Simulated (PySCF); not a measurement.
## Electronic structure of C5H11NO2Si in real space

Input

```
{"job": {"kind": "nmr", "xc": "PBE0", "basis": "pcSseg-1"}, "charge": 0, "multiplicity": 1}
C     -1.106663     0.240416    -3.278363
C     -1.335407     0.383753    -1.781290
O     -1.408751    -0.885833    -1.193739
Si    -1.314862    -1.328860     0.355565
N      0.097410    -0.597899     1.037409
C      1.111795    -0.992916     1.651928
C      2.170723    -0.027938     2.105668
C      1.805968     1.420242     1.974941
O      3.223218    -0.429957     2.539798
H     -1.914252    -0.335170    -3.722678
H     -1.068426     1.221260    -3.744388
H     -0.169884    -0.279309    -3.462139
H     -2.274429     0.918195    -1.589628
H     -0.519223     0.956618    -1.327077
H     -1.378624    -2.770931     0.184597
H     -2.344928    -0.741747     1.215940
H      1.328264    -2.040439     1.893314
H      1.438469     1.610259     0.969913
H      2.660775     2.051634     2.199665
H      0.993677     1.639299     2.665714
```

Launched as:

```sh
OMP_NUM_THREADS=1 python probes_run.py task.json out
```

Geometry: GFN2-xTB.

Level of theory: PBE0/pcSseg-1, SCF density, gas phase, non-relativistic in PySCF.

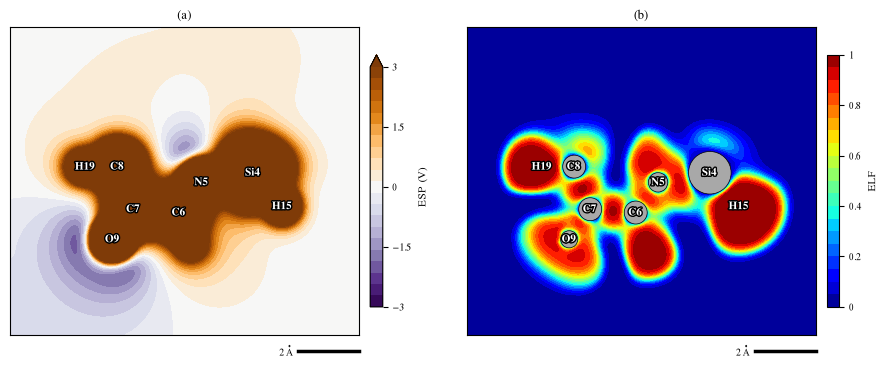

Figure 1. (a) electrostatic potential; (b) ELF on the plane of atoms N5, Si4 and H15. Grey discs cover the atomic cores in the ELF map.

**What does the map show?**

- The plane passes through Si, N, C, O and H nuclei.
- C–O (1.21 Å): the ELF peaks at about 0.85 between the atoms (a short, multiple covalent bond).
- C–N (1.25 Å): the ELF peaks at about 0.90 between the atoms: a short, multiple covalent bond.
- C–C (1.50 Å): the ELF peaks at about 0.95 between the atoms; a shared electron pair.
- Si–N (1.73 Å): the ELF peaks at about 0.90 between the atoms; a polar covalent bond.
- C–H (1.09 Å): the ELF climbs to about 1 towards the hydrogen, as it does in any bond to H; a covalent bond by its length.
- The ELF also peaks beside O9 and N5, away from the bonds: lone-pair regions.
- In this plane, outside the dense part of the molecule, the potential is most negative (−1.9 V) near O9.

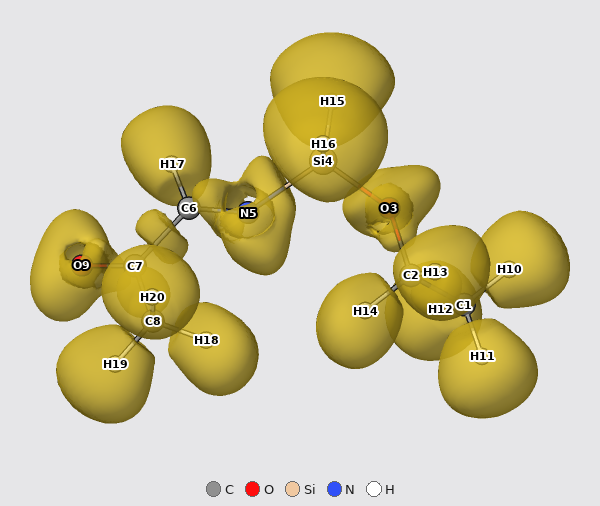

Figure 2. Isosurface of the electron localisation function at 0.75 (yellow), seen across its widest extent. Core shells and regions of very low density are left out.

**Describe the localisation domains.**

At this value the surface marks out three regions between bonded C–C atoms (shared pairs), eleven regions around hydrogen nuclei, one region on N in which the atom's valence shell and bonds are merged and two regions on O in which the atom's valence shell and bonds are merged.

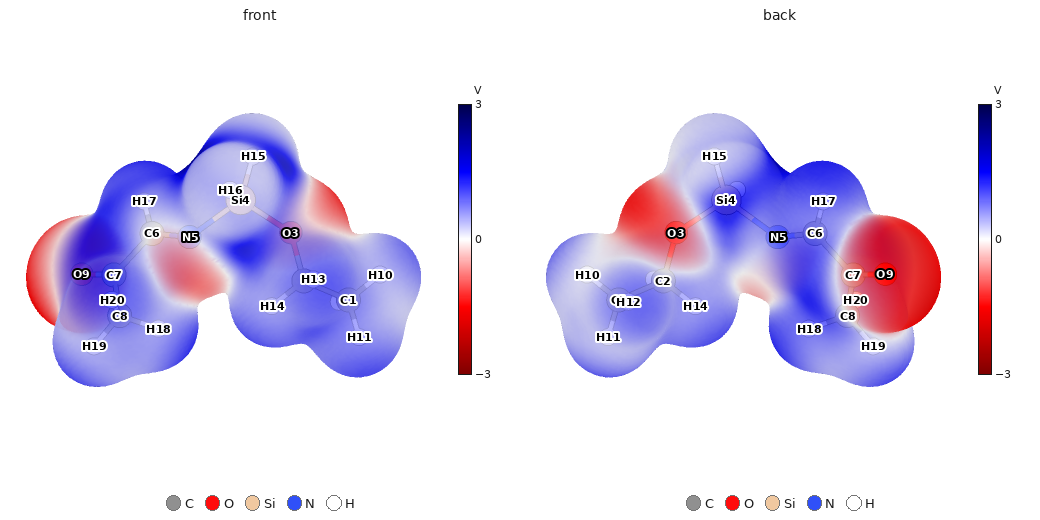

Figure 3. The molecular electrostatic potential painted on the density surface at 0.004 e/bohr³, seen from the front and from behind; the colour scale runs from red (negative) to blue (positive).

**Describe the electrostatic potential map.**

The most negative region (about −1.7 V) lies over O9, the most positive (about +2.1 V) over Si4. O9 is a likely acceptor of a hydrogen bond.

**How polar is the molecule by this calculation?**

Its dipole moment is 2.30 D.

Run time: the PBE0/pcSseg-1 NMR shielding run behind this (20 atoms in its input) took 1.8 min on one thread of Arm Neoverse N1, with a peak memory of 1 GiB. The host was shared with other jobs, which can slow a run.
